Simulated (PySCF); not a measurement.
# Single-point calculation, with input and output: C$_{2}$H$_{5}$O (charge −1)

- system: C$_{2}$H$_{5}$O, charge −1, SMILES CC[O-]
- method: BHLYP/def2-SVPD, RKS (PySCF 2.14.0)

The geometry comes from this level: PBE0-D4/def2-TZVPD.

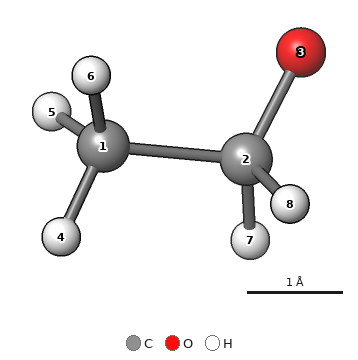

*The structure as given in the input (ball-and-stick view, seen at a tilt; atoms are numbered from 1 in the order of the input).*

Results in brief

- outcome: converged
- total energy: −154.222588 hartree
- basis functions: 103
- HOMO: −0.88 eV
- LUMO: 5.50 eV
- hardware: 1 thread of Arm Neoverse V1, 24 GiB of memory available, shared host
- wall time: 22 s
- peak memory: 0.52 GiB

Notes

Further notes kept with the run: dipole of an ion depends on the origin.

Input (run.py)
```python
# CC[O-]
from pyscf import gto, dft

molecule = gto.M(
    atom='''
C     -0.440680     0.576090    -0.258010
C      0.455590    -0.573780     0.261950
O      1.696460    -0.210870     0.553250
H     -1.463760     0.234370    -0.488810
H      0.003400     1.006710    -1.163790
H     -0.492690     1.370710     0.496300
H      0.369470    -1.383990    -0.532330
H     -0.127780    -1.019260     1.131420
''',
    spin=0,
    max_memory=1860,
    verbose=3,
    charge=-1,
    basis='def2-svpd',
)

ks = dft.RKS(molecule)
ks.xc = 'bhandhlyp'
ks.grids.level = 5
ks.conv_tol = 1e-10
ks.kernel()
if not ks.converged:
    ks = ks.newton().run(ks.mo_coeff, ks.mo_occ)

energy = ks.e_tot
print(f'total energy: {energy:.8f} hartree')
```

Command:
```bash
OMP_NUM_THREADS=1 python run.py
```

Output
```
converged SCF energy = -154.222588109515
total energy: -154.22258811 hartree
```

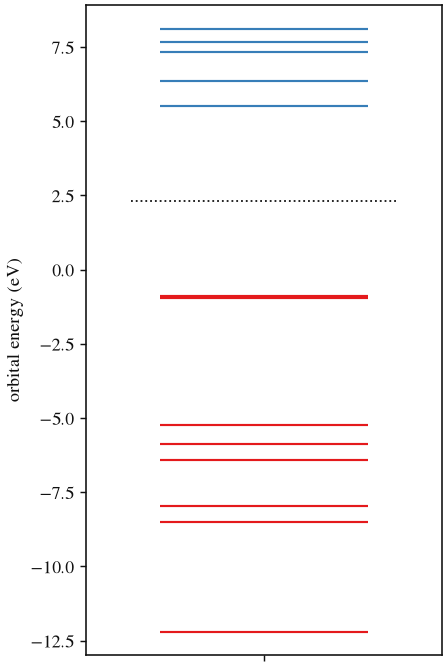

*Orbital energies near the frontier; the dotted line parts filled from empty levels, and levels within 0.02 eV of each other stand side by side.*

Highest filled −0.88 eV, lowest empty 5.50 eV, 6.38 eV apart.
